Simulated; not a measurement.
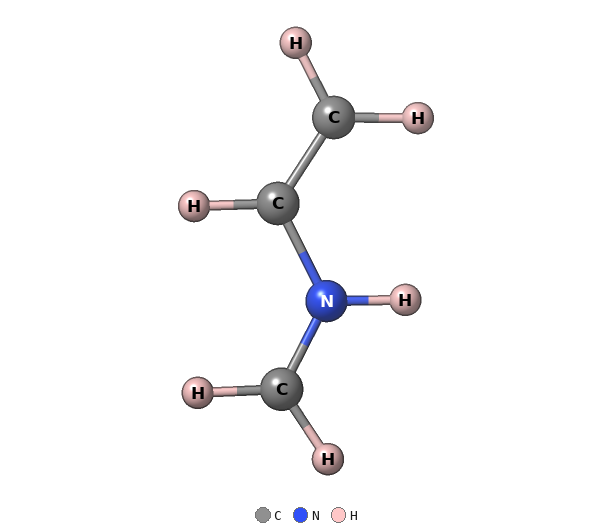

All atoms lie in one plane, which faces the viewer. State: charge +1, singlet. The geometry was computed by an optimisation with PBE0-D4/def2-TZVP. No frequency run is at hand to confirm it as a minimum.

Which symmetry elements does this geometry have?

Answer. It has 1 mirror plane, so the point group is Cs. The group has 2 operations. The geometry is achiral, and symmetry allows a dipole moment.

Run time: the PBE0-D4/def2-TZVP run behind this (10 atoms in its input) needed 22 s of wall time on 2 threads of Arm Neoverse V1. The host was shared, so the time is rough. The program was a development build.
